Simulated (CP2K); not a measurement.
# CH8GeN2 (SMILES [CH3][GeH]([NH2])[NH2]) at AM1

What is the vertical ionisation energy of CH8GeN2 at AM1? 

Program for the calculation: CP2K 2026.2.

6 further runs of the same task are left out: 4 that didn't finish, 2 set aside as unsound or not needed.

**1. The system as given**

The species is CH8GeN2 (12 atoms), meant as a singlet with charge 0. SMILES: `[CH3][GeH]([NH2])[NH2]`. The shape comes from a force field and isn't a relaxed structure. This is one conformer, not always the lowest.

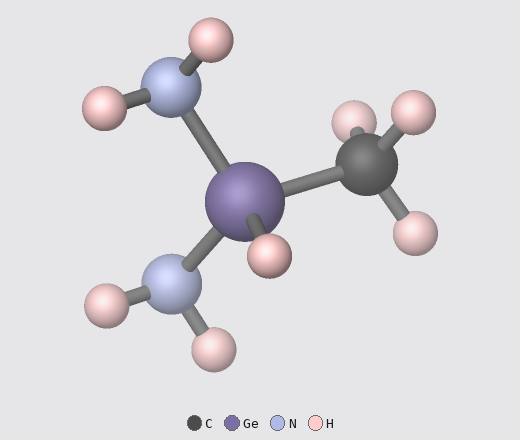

The structure, seen from a chosen angle (carbon dark grey, germanium purple, nitrogen light blue, hydrogen pink).

**2. The energy at AM1**

File mol.inp:

```
&GLOBAL
  PROJECT_NAME mol
  RUN_TYPE ENERGY
  PRINT_LEVEL MEDIUM
&END GLOBAL

&FORCE_EVAL
  METHOD QS
  &DFT
    # Quickstep
    &QS
      METHOD AM1
      EPS_DEFAULT 1.0E-10
      &SE
        &COULOMB
          CUTOFF [angstrom] 50
          RC_RANGE [angstrom] 0
        &END COULOMB
        &EXCHANGE
          CUTOFF [angstrom] 50
          RC_RANGE [angstrom] 0
        &END EXCHANGE
      &END SE
    &END QS
    # cluster boundary conditions
    &POISSON
      PERIODIC NONE
      POISSON_SOLVER ANALYTIC
    &END POISSON
    &SCF
      SCF_GUESS ATOMIC
      EPS_SCF 1.0E-06
      MAX_SCF 100
      ADDED_MOS 2
      &DIAGONALIZATION
        ALGORITHM STANDARD
      &END DIAGONALIZATION
      &MIXING
        METHOD DIRECT_P_MIXING
        ALPHA 0.4
      &END MIXING
    &END SCF
    # extra output
    &PRINT
      &MOMENTS
        PERIODIC F
        REFERENCE COM
        MAX_MOMENT 1
      &END MOMENTS
      &MO ON
        ENERGIES T
        OCCUPATION_NUMBERS T
        NDIGITS 6
        &EACH
          QS_SCF 0
        &END EACH
        ADD_LAST NUMERIC
      &END MO
      &HIRSHFELD OFF
      &END HIRSHFELD
    &END PRINT
  &END DFT
  # atoms, cell and kinds
  &SUBSYS
    # vacuum box
    &CELL
      ABC 19.2 20.6 19.6
      PERIODIC NONE
    &END CELL
    &COORD
      C     -0.629800     1.314000    -0.726400
      Ge     0.236100    -0.230100    -0.090400
      N      1.030500     0.156300     1.524800
      N     -0.919200    -1.594500     0.142200
      H     -1.166400     1.124100    -1.724600
      H     -1.445000     1.685700    -0.000500
      H      0.082500     2.181000    -0.874000
      H      1.349500    -0.644900    -1.128400
      H      1.779900     0.911000     1.390100
      H      1.590000    -0.702700     1.841500
      H     -1.400900    -1.815600    -0.775500
      H     -0.430200    -2.439400     0.455200
    &END COORD
    &TOPOLOGY
      &CENTER_COORDINATES
      &END CENTER_COORDINATES
    &END TOPOLOGY
  &END SUBSYS
&END FORCE_EVAL
```

On the command line:

```console
$ OMP_NUM_THREADS=1 cp2k.psmp -i mol.inp > mol.out 2>&1
```

The log of the run:

```text
CP2K| version string:                                       CP2K version 2026.2
[...]
 GLOBAL| Method name                                                        CP2K
[...]
 GLOBAL| Run type                                                         ENERGY
[...]
                             - Atoms:                                         12
[...]
                             - Spherical basis functions:                     24
[...]
 Number of electrons:                                                         26
[...]
     1 P_Mix/Diag. 0.40E+00    0.0     0.77507843       -20.2900397861 -2.03E+01
[...]
    18 DIIS/Diag.  0.22E-06    0.0     0.00000091       -26.9968561359 -1.43E-11
  *** SCF run converged in    18 steps ***
  Core-core repulsion energy [eV]:                           1613.94587384751503
  Core Hamiltonian energy [eV]:                             -1163.83881357996370
  Two-electron integral energy [eV]:                        -2369.45775100089168
  Electronic energy [eV]:                                   -2348.56768908040976
  Total energy [eV]:                                         -734.62181523289473
  Atomic reference energy [eV]:                               734.67789303047425
  Heat of formation [kcal/mol]:                                 1.29318483584892
[...]
 SE_DIPOLE| Moment [Debye]         -1.93240289       0.83912841       2.10962315
 SE_DIPOLE| Derivative [a.u.]       0.00000000       0.00000000       0.00000000
 ENERGY| Total FORCE_EVAL ( QS ) energy [hartree]            -26.996856135851957
[...]
```

Run time: 0.97 s. Hardware: 1 thread of Intel Xeon 6975P-C (Granite Rapids), shared host; peak memory 0.19 GiB.

**3. The doublet cation**

File qs.inp:

```
&GLOBAL
  PROJECT qs
  RUN_TYPE ENERGY
  PRINT_LEVEL MEDIUM
&END GLOBAL

&FORCE_EVAL
  METHOD Quickstep
  &DFT
    CHARGE 1
    MULTIPLICITY 2
    UKS T
    &QS
      METHOD AM1
      EPS_DEFAULT 1.0E-10
      &SE
        &COULOMB
          CUTOFF [angstrom] 50
          RC_RANGE [angstrom] 0
        &END COULOMB
        &EXCHANGE
          CUTOFF [angstrom] 50
          RC_RANGE [angstrom] 0
        &END EXCHANGE
      &END SE
    &END QS
    &POISSON
      PERIODIC NONE
      POISSON_SOLVER ANALYTIC
    &END POISSON
    &SCF
      SCF_GUESS ATOMIC
      EPS_SCF 1.0E-06
      MAX_SCF 80
      ADDED_MOS 4
      &DIAGONALIZATION
        ALGORITHM STANDARD
      &END DIAGONALIZATION
      &MIXING
        METHOD DIRECT_P_MIXING
        ALPHA 0.4
      &END MIXING
    &END SCF
    # extra output
    &PRINT
      &MOMENTS
        PERIODIC F
        REFERENCE COM
        MAX_MOMENT 1
      &END MOMENTS
      &MO ON
        ENERGIES T
        OCCUPATION_NUMBERS T
        NDIGITS 6
        &EACH
          QS_SCF 0
        &END EACH
        ADD_LAST NUMERIC
      &END MO
      &HIRSHFELD OFF
      &END HIRSHFELD
    &END PRINT
  &END DFT
  &SUBSYS
    &CELL
      ABC 19.2 20.6 19.6
      PERIODIC NONE
    &END CELL
    &COORD
      C     -0.629800     1.314000    -0.726400
      Ge     0.236100    -0.230100    -0.090400
      N      1.030500     0.156300     1.524800
      N     -0.919200    -1.594500     0.142200
      H     -1.166400     1.124100    -1.724600
      H     -1.445000     1.685700    -0.000500
      H      0.082500     2.181000    -0.874000
      H      1.349500    -0.644900    -1.128400
      H      1.779900     0.911000     1.390100
      H      1.590000    -0.702700     1.841500
      H     -1.400900    -1.815600    -0.775500
      H     -0.430200    -2.439400     0.455200
    &END COORD
    &TOPOLOGY
      &CENTER_COORDINATES
      &END CENTER_COORDINATES
    &END TOPOLOGY
  &END SUBSYS
&END FORCE_EVAL
```

On the command line:

```console
$ OMP_NUM_THREADS=1 cp2k.psmp qs.inp > qs.out
```

The log of the run:

```text
CP2K| version string:                                       CP2K version 2026.2
[...]
 GLOBAL| Method name                                                        CP2K
[...]
 GLOBAL| Run type                                                         ENERGY
[...]
                             - Atoms:                                         12
[...]
                             - Spherical basis functions:                     24
[...]
 Number of electrons:                                                         13
[...]
     1 P_Mix/Diag. 0.40E+00    0.0     0.37574197       -19.8928365300 -1.99E+01
[...]
    34 DIIS/Diag.  0.12E-06    0.0     0.00000084       -26.6648824049 -1.66E-11
  *** SCF run converged in    34 steps ***
  Core-core repulsion energy [eV]:                           1613.94587384751503
  Core Hamiltonian energy [eV]:                             -1130.44737463337083
  Two-electron integral energy [eV]:                        -2418.17369964536920
  Electronic energy [eV]:                                   -2339.53422445605565
  Total energy [eV]:                                         -725.58835060854040
  Atomic reference energy [eV]:                               734.67789303047425
  Heat of formation [kcal/mol]:                               209.60984439842872
[...]
 SE_DIPOLE| Moment [Debye]         -1.95060656       2.38761703       0.12994586
 SE_DIPOLE| Derivative [a.u.]       0.00000000       0.00000000       0.00000000
 ENERGY| Total FORCE_EVAL ( QS ) energy [hartree]            -26.664882404858567
[...]
```

Run time: 0.99 s. Hardware: 1 thread of Intel Xeon 6975P-C (Granite Rapids), shared host; peak memory 0.19 GiB.

**4. What came out**

At AM1:

```
                                          quantity           value
                     singlet CH8GeN2: total energy    -26.99686 Eh
                    singlet CH8GeN2: dipole moment          2.98 D
                      singlet CH8GeN2: HOMO energy        -9.60 eV
                      singlet CH8GeN2: LUMO energy         0.92 eV
                    singlet CH8GeN2: HOMO–LUMO gap        10.52 eV
                singlet CH8GeN2: heat of formation    1.3 kcal/mol
                      doublet cation: total energy    -26.66488 Eh
doublet cation: HOMO energy (highest over α and β)       -14.37 eV
 doublet cation: LUMO energy (lowest over α and β)        -8.41 eV
                 doublet cation: heat of formation  209.6 kcal/mol
vertical ionisation energy (to the doublet cation)        9.033 eV
```

In words: The vertical ionisation energy comes to 9.03 eV (872 kJ/mol).
